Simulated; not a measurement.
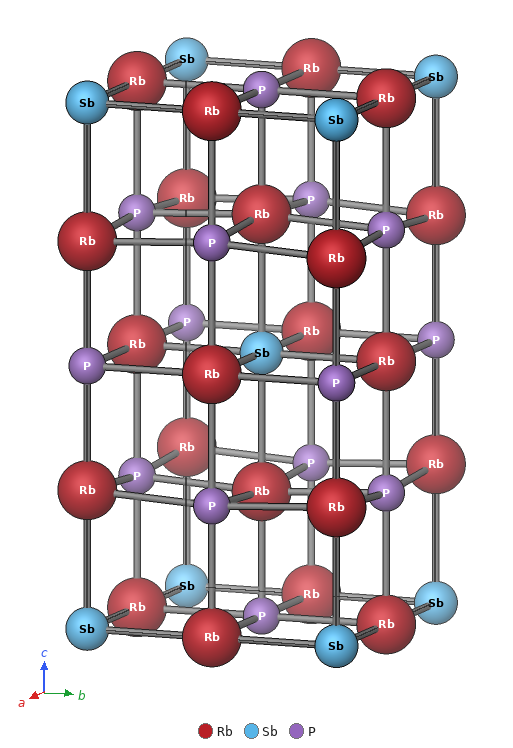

Drawn in the ball-and-stick manner and seen slightly off an axis. The lines enclose the conventional unit cell; boundary atoms appear with their images. Cell: a = 7.09 Å, b = 7.09 Å, c = 14.13 Å, α = 90.00°, β = 90.00°, γ = 90.00°.

The structure comes from a structure type filled with these elements by a generator (whether the compound takes this form wasn't checked). Earlier steps of the study, as a rule a relaxation of our own, may have changed the cell and positions, so they can lie some per cent off the listed ones. It went into a calculation with the program.

### What is this?

The structure is one of Rb4SbP3. The atoms follow space group I4/mmm (No. 139); the Bravais lattice is body-centred tetragonal. Content of the cell: 8 Rb, 2 Sb, 6 P (Z = 2). Sb sits among six Rb in an octahedral arrangement at about 3.5 to 3.7 Å. About every P there are six Rb in a distorted octahedral arrangement at about 3.3 to 3.6 Å. Rb takes two kinds of site: 4c with four P and two Sb in an octahedral arrangement (about 3.5 Å to P, 3.5 Å to Sb); 4e with five P and one Sb in a distorted octahedral arrangement (about 3.3 to 3.6 Å to P, 3.7 Å to Sb). The bonds build a three-dimensional framework.

Computed with DFT PBE, scalar-relativistic, plane waves, PAW. Settings: a basis cut at 420 eV, k-points about 0.16 Å⁻¹ apart, Gaussian smearing of 0.1 eV, no spin polarisation.

### What does the calculation say: metal or gapped?

A metal: bands cross the Fermi level.

### What are the atomic charges by Bader's partition?

Rb +0.72 e; Sb -0.56 e; P -0.79 to -0.76 e.

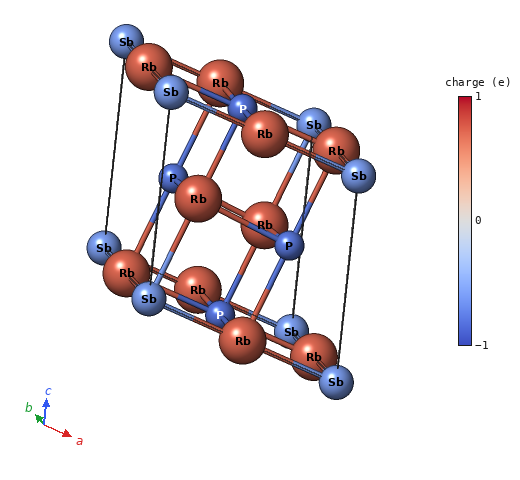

The atoms coloured by those charges. The run's cell of 8 atoms is drawn in a reduced setting, so axes and origin can differ from the first picture.

### Is the structure in equilibrium?

Yes. All forces vanish to within 0.01 eV/Å. The pressure is 0.0 GPa, close to zero.

The PBE single point behind this (8 atoms in its input) took 9.1 min (wall time) on one thread of Intel Xeon at 2.5 GHz (Skylake/Cascade Lake), with a peak memory of 1.7 GiB. Launch command: `dft run input.yaml --threads 1 --pin off --max-ram 2560MiB --backend cpu --events-out ev --progress --plain --runs-dir out`. The host was shared with other jobs. The program was a development build.
